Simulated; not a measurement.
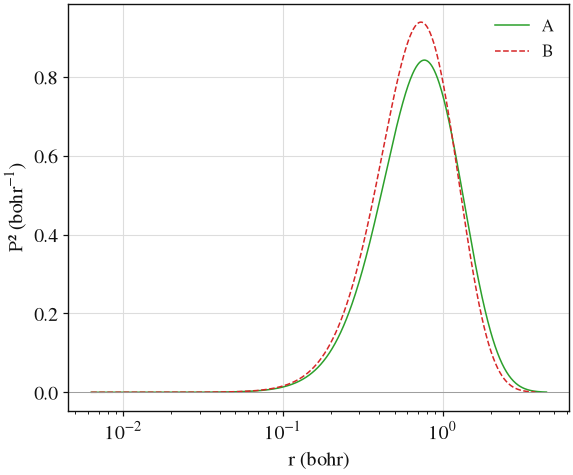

Two charge states of oxygen were computed: O²⁺ in [He] 2s2 2p2 (high spin); O⁺ in [He] 2s2 2p3 (high spin). Method: non-relativistic Kohn-Sham, LDA (Slater exchange, Perdew-Wang correlation), spin-polarised, spherical densities, point nucleus; computed with the in-house radial solver.

The plot shows P² of the 2p up orbital in both runs.

Question: Assign A and B.

Answer: A is O⁺ in [He] 2s2 2p3 (high spin) (⟨r⟩ = 1.08 bohr, eigenvalue −26.4 eV); B is O²⁺ in [He] 2s2 2p2 (high spin) (⟨r⟩ = 0.986 bohr, eigenvalue −45.1 eV). Fewer electrons screen less, so the orbital shrinks.

Run times: two timed runs behind this needed 0.04 s of wall time each, on one thread (processor not recorded).
